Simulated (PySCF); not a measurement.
**C2H5BSi (SMILES BC#C[SiH3]): density, localisation and related maps**

The calculation's input:

```
{"job": {"kind": "nmr", "xc": "PBE0", "basis": "pcSseg-1"}, "charge": 0, "multiplicity": 1}
B      2.503439     0.251618     0.125055
C      1.018337     0.100502     0.045064
C     -0.190760    -0.020734    -0.017423
Si    -2.027230    -0.204382    -0.108780
H      2.960608     1.267388     0.483959
H      3.193245    -0.646248    -0.171131
H     -2.529603    -0.297159     1.264375
H     -2.570908     0.976459    -0.784905
H     -2.343567    -1.421451    -0.861394
```

Launched as:

```sh
OMP_NUM_THREADS=1 python probes_run.py task.json out
```

Geometry: GFN2-xTB.

These are results of PBE0/pcSseg-1, SCF density, gas phase, non-relativistic in PySCF, not measurements.

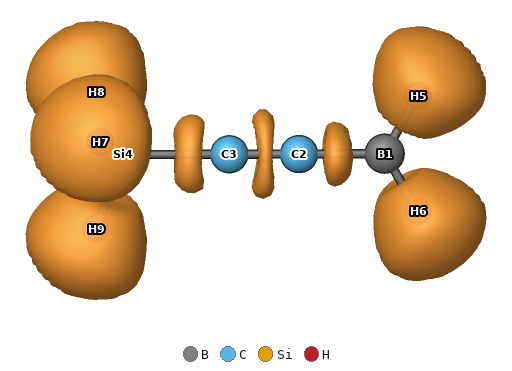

Figure 1. Isosurface of the ELF at 0.85 (orange), seen across its widest extent. Only the valence region is drawn (cores and ρ < 0.01 e/Å³ removed).

> Where are the electrons localised?

The ELF exceeds this value in one region between bonded B–C atoms (shared pairs), one region between bonded C–C atoms (shared pairs), one region between bonded C–Si atoms (shared pairs) and five regions around hydrogen nuclei. Profiles from the grid: C–C (1.22 Å): the ELF peaks at about 0.85 between the atoms: a short, multiple covalent bond. C–B (1.49 Å): the ELF peaks at about 1 between the atoms; a covalent bond.

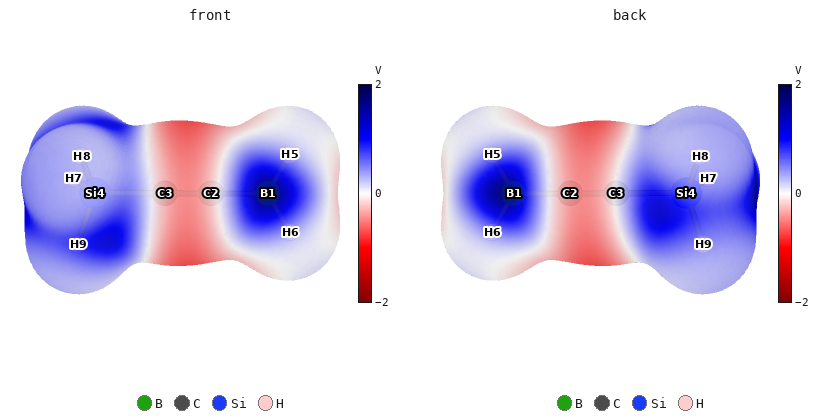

Figure 2. The molecular electrostatic potential painted on the density surface at 0.002 e/bohr³, seen from the front and from behind; the colour scale runs from red (negative) to blue (positive).

> Where is the surface potential most negative and most positive?

The most negative region (about −0.7 V) lies over C2 and C3, the most positive (about +1.6 V) over B1 and Si4.

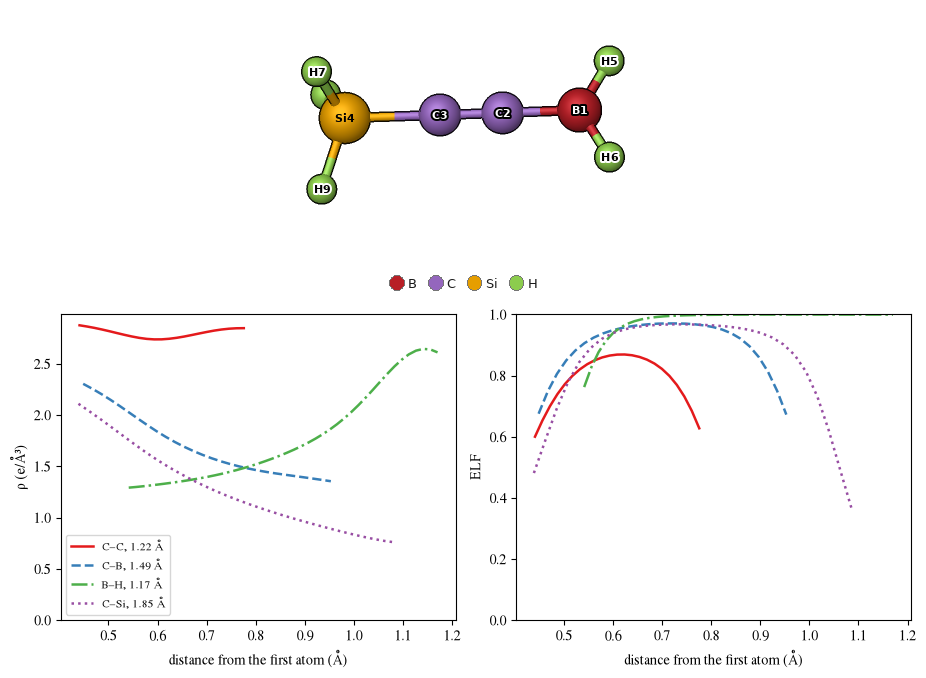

Figure 3. Electron density and ELF along straight lines between neighbouring atoms. The curves leave out the atomic cores. The structure is drawn too.

> Compare the contacts.

C–C (1.22 Å): ρ is about 2.7 e/Å³ halfway; the ELF peaks at about 0.85 between the atoms; a multiple bond.
C–B (1.49 Å): ρ at the midpoint is about 1.5 e/Å³; the ELF peaks at about 1 between the atoms, as expected for localised, covalent bonding.
B–H (1.17 Å): ρ at the midpoint is about 1.3 e/Å³; the ELF climbs to about 1 towards the hydrogen, as it does in any bond to H: an ordinary covalent bond to hydrogen.
C–Si (1.85 Å): the density is about 0.93 e/Å³ at the midpoint; the ELF peaks at about 0.95 between the atoms; localised, covalent bonding.

Cost: the PBE0/pcSseg-1 NMR shielding run behind this (9 atoms in its input) needed 15 s (wall time) on one thread of Arm Neoverse N1, with a peak memory of 0.43 GiB. The host was shared with other jobs.
